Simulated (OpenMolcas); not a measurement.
**C4H5N (pyrrole), step by step**

Wanted: a single-point energy (singlet C4H5N, HF/ANO-R0), then a single-point energy (singlet C4H5N, CASSCF(2,2)/ANO-R1), then a single-point energy (singlet C4H5N, CASPT2(2,2)/ANO-R1), then the energy (singlet C4H5N, CASPT2(2,2)/ANO-R1) of C4H5N. 

The calculation is run with OpenMolcas 26.06.

## Step 1: The structure to begin with

The species is C4H5N (10 atoms), meant as a singlet with charge 0. As SMILES, `c1cc[nH]c1`. Geometry: relaxed at PBE0-D4/def2-TZVP.

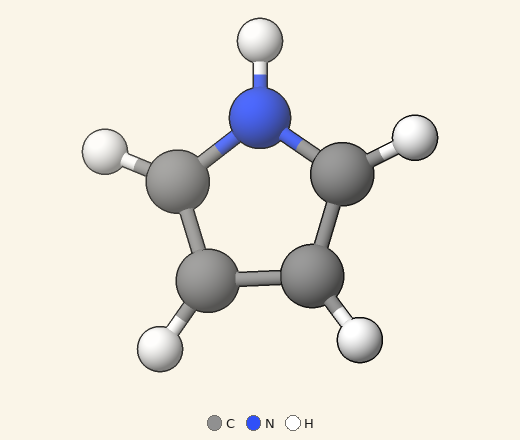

The structure, seen from a chosen angle (carbon grey, nitrogen blue, hydrogen white).

## Step 2: A single-point energy at HF/ANO-R0 (sfX2C) (run 1)

The input, step1.input:

```
* C4H5N Hartree-Fock
>>> EXPORT MOLCAS_PRINT=2

&GATEWAY
 Coord
 10
 bohr
 C      0.72678867     1.12268629    -1.80733407
 C      1.41767254    -1.36891760    -1.11456047
 C      0.17064227    -1.93186702     1.08583663
 N     -1.23852650     0.12491090     1.73552447
 C     -0.91859587     1.99611771    -0.00642507
 H      1.36305945     2.16071285    -3.44194716
 H      2.68624569    -2.61122356    -2.11535942
 H      0.17461069    -3.61750272     2.22930991
 H     -2.34685087     0.24377467     3.26865928
 H     -1.87800982     3.78436554     0.17139816
 Basis
 ANO-R0
 Group
 NoSym

&SEWARD

&SCF
 PrOrbitals
 0
```

Run with:

```bash
export MOLCAS_MEM=1860
pymolcas step1.input > step1.log
```

The program printed:

```text
--- Start Module: gateway ---
[...]
--- Stop Module: gateway /rc=_RC_ALL_IS_WELL_ ---
--- Start Module: seward ---
[...]
      Basis functions           30
--- Stop Module: seward /rc=_RC_ALL_IS_WELL_ ---
[...]
--- Start Module: scf ---
[...]
       Convergence after  11 Iterations
[...]
::    Total SCF energy                               -208.2638244965
[...]
      Total spin, S                                     0.0000000000
[...]
      Total electronic charge=   36.000000
      Total            charge=   -0.000000
[...]
      Dipole Moment (debye):
      Origin of the operator (angstrom)=   -0.0046   -0.0037    0.0182
                   X= -1.6403E+00               Y=  1.7587E-01               Z=  2.2687E+00           Total=  2.8051E+00
      Quadrupole Moment (debye*angstrom):
[...]
--- Stop Module: scf /rc=_RC_ALL_IS_WELL_ ---
[...]
```

It took 4.8 s on 1 thread of Arm Neoverse N1, shared host; peak memory 0.38 GiB.

## Step 3: The energy at CASSCF(2,2)/ANO-R1 (sfX2C, RICD fitting) (run 2)

The input, step2.input:

```
* C4H5N CASSCF

&GATEWAY
  Coord
  10
  bohr
  C      0.72678867     1.12268629    -1.80733407
  C      1.41767254    -1.36891760    -1.11456047
  C      0.17064227    -1.93186702     1.08583663
  N     -1.23852650     0.12491090     1.73552447
  C     -0.91859587     1.99611771    -0.00642507
  H      1.36305945     2.16071285    -3.44194716
  H      2.68624569    -2.61122356    -2.11535942
  H      0.17461069    -3.61750272     2.22930991
  H     -2.34685087     0.24377467     3.26865928
  H     -1.87800982     3.78436554     0.17139816
  Basis=ANO-R0
  Group=NoSym

&SEWARD

&RASSCF
  FileOrb=$CurrDir/step1.ScfOrb
  Spin=1
  Nactel=2 0 0
  Inactive=17
  Ras2=2
  OrbListing=Nothing
>>> COPY $Project.RunFile RUNFIL1
>>> COPY $Project.RasOrb INPORB

&GATEWAY
  Coord
  10
  bohr
  C      0.72678867     1.12268629    -1.80733407
  C      1.41767254    -1.36891760    -1.11456047
  C      0.17064227    -1.93186702     1.08583663
  N     -1.23852650     0.12491090     1.73552447
  C     -0.91859587     1.99611771    -0.00642507
  H      1.36305945     2.16071285    -3.44194716
  H      2.68624569    -2.61122356    -2.11535942
  H      0.17461069    -3.61750272     2.22930991
  H     -2.34685087     0.24377467     3.26865928
  H     -1.87800982     3.78436554     0.17139816
  Basis=ANO-R1
  Group=NoSym
  RICD

&SEWARD
>>> COPY $Project.RunFile RUNFIL2

&EXPBAS

&RASSCF
  FileOrb=$Project.ExpOrb
  Spin=1
  Nactel=2 0 0
  Inactive=17
  Ras2=2
  OrbListing=Nothing
  OrbAppear=Compact
```

Run with:

```bash
export MOLCAS_MEM=1860
pymolcas step2.input > step2.log
```

The program printed:

```text
--- Start Module: gateway ---
[...]
--- Stop Module: gateway /rc=_RC_ALL_IS_WELL_ ---
[...]
      Basis functions           30
[...]
      Number of active orbitals                  2
[...]
      Spin quantum number                      0.0
[...]
      Active orbitals                            2
[...]
      Number of CSFs                             3
[...]
      Number of root(s) required                 1
[...]
      Convergence after 35 iterations
[...]
      printout of CI-coefficients larger than  0.05 for root  1
      energy=    -208.285302
      conf/sym  11     Coeff  Weight
             1  20   0.98383 0.96793
             3  02  -0.17909 0.03207
      Natural orbitals and occupation numbers for root  1
      sym 1:   1.935854   0.064146
      ************************************************************************************************************************
      *                                                    Final results                                                     *
[...]
::    RASSCF root number  1 Total energy:   -208.28530185
[...]
      Basis functions           95
[...]
--- Start Module: expbas ---
[...]
--- Stop Module: expbas /rc=_RC_ALL_IS_WELL_ ---
--- Start Module: rasscf ---
[...]
      Convergence after 13 iterations
[...]
      Natural orbitals and occupation numbers for root  1
      sym 1:   1.945136   0.054864
      ************************************************************************************************************************
      *                                                    Final results                                                     *
[...]
::    RASSCF root number  1 Total energy:   -208.97678935
[...]
      Total electronic charge=   36.000000
      Total            charge=   -0.000000
[...]
      Dipole Moment (debye):
      Origin of the operator (angstrom)=   -0.0046   -0.0037    0.0182
                   X= -1.0810E+00               Y=  1.0437E-01               Z=  1.5030E+00           Total=  1.8543E+00
      Quadrupole Moment (debye*angstrom):
[...]
--- Stop Module: rasscf /rc=_RC_ALL_IS_WELL_ ---
[...]
```

Run time: 18 s. Hardware: 1 thread of Arm Neoverse N1, shared host; peak memory 0.38 GiB.

Run 3 isn't shown in full; the table further down has it.

## Step 4: The distorted shape: a single-point energy at CASPT2(2,2)/ANO-R1 (sfX2C, RICD fitting, ipea shift 0.25 Eh, pt2 variant SS) (run 4)

The input, step4.input:

```
&gateway
coord
10
angstrom
C        0.317481       0.659829      -0.903449
C        0.683081      -0.658671      -0.536849
C        0.023181      -0.956571       0.627551
N       -0.722519       0.131829       0.971351
C       -0.553219       1.122029       0.049551
H        0.654181       1.209129      -1.768449
H        1.421500      -1.381800      -1.119400
H        0.025281      -1.848571       1.232651
H       -1.309019       0.194729       1.782651
H       -1.060919       2.068329       0.143651
basis
ANO-R1
group
NoSym
ricd
&seward
&rasscf
fileorb
$CurrDir/step2.RasOrb
spin
1
nactel
2 0 0
inactive
17
ras2
2
orblisting
Nothing
orbappear
Compact
&caspt2
imaginary
0.2
```

Run with:

```bash
export MOLCAS_MEM=1860
pymolcas step4.input > step4.log
```

The program printed:

```text
--- Start Module: gateway ---
[...]
--- Stop Module: gateway /rc=_RC_ALL_IS_WELL_ ---
[...]
      Basis functions           95
[...]
--- Start Module: rasscf ---
[...]
      Number of active orbitals                  2
[...]
      Spin quantum number                      0.0
[...]
      Active orbitals                            2
[...]
      Number of CSFs                             3
[...]
      Number of root(s) required                 1
[...]
      Convergence after 10 iterations
[...]
      printout of CI-coefficients larger than  0.05 for root  1
      energy=    -208.968874
      conf/sym  11     Coeff  Weight
             1  20   0.98621 0.97261
             3  02  -0.16550 0.02739
      Natural orbitals and occupation numbers for root  1
      sym 1:   1.945217   0.054783
      ************************************************************************************************************************
      *                                                    Final results                                                     *
[...]
::    RASSCF root number  1 Total energy:   -208.96887420
[...]
      Total electronic charge=   36.000000
      Total            charge=   -0.000000
[...]
      Dipole Moment (debye):
      Origin of the operator (angstrom)=   -0.0707    0.0610    0.0704
                   X= -1.1192E+00               Y=  1.4591E-01               Z=  1.5303E+00           Total=  1.9015E+00
      Quadrupole Moment (debye*angstrom):
[...]
--- Stop Module: rasscf /rc=_RC_ALL_IS_WELL_ ---
[...]
--- Start Module: caspt2 ---
[...]
      E2 (Variational):          -0.6929976390
      Total energy:            -209.6618718418
[...]
      Reference weight:           0.80704
[...]
::    CASPT2 Root  1     Total energy:   -209.66187184
[...]
--- Stop Module: caspt2 /rc=_RC_ALL_IS_WELL_ ---
[...]
```

Wall time 13 s (1 thread of Arm Neoverse N1, shared host); peak memory 0.083 GiB.

## Step 5: All runs side by side

| run | level | integral approximation | active rule | partner | energy (Eh) | dipole moment (D) of the reference | wall time |
| --- | --- | --- | --- | --- | --- | --- | --- |
| 1 | HF/ANO-R0 (sfX2C) | none | – | base | -208.263824 | 2.81 | 4.8 s |
| 2 | CASSCF(2,2)/ANO-R1 (sfX2C, RICD fitting) | RICD | frontier window | base | -208.976789 | 1.85 | 18 s |
| 3 | CASPT2(2,2)/ANO-R1 (sfX2C, RICD fitting, ipea shift 0.25 Eh, pt2 variant SS) | RICD | frontier window | base | -209.668226 | 1.85 | 11 s |
| 4 | CASPT2(2,2)/ANO-R1 (sfX2C, RICD fitting, ipea shift 0.25 Eh, pt2 variant SS) | RICD | frontier window | C2–H7 1.19 Å | -209.661872 | 1.90 | 13 s |

## Step 6: What came out

```
                                                         quantity          value
                                    distorted shape: total energy  -209.66187 Eh
                  distorted shape: dipole moment (CASSCF density)         1.90 D
energy change with the C2–H7 bond stretched from 1.079 to 1.186 Å       0.173 eV
```

In words: With the C2–H7 bond stretched from 1.079 to 1.186 Å the energy rises by 0.17 eV (4.0 kcal/mol). The first shape isn't relaxed at this level, so the change isn't measured from a minimum. In run 1 the basis is minimal, so the values are rough. All runs together took 47 s, the longest 18 s.
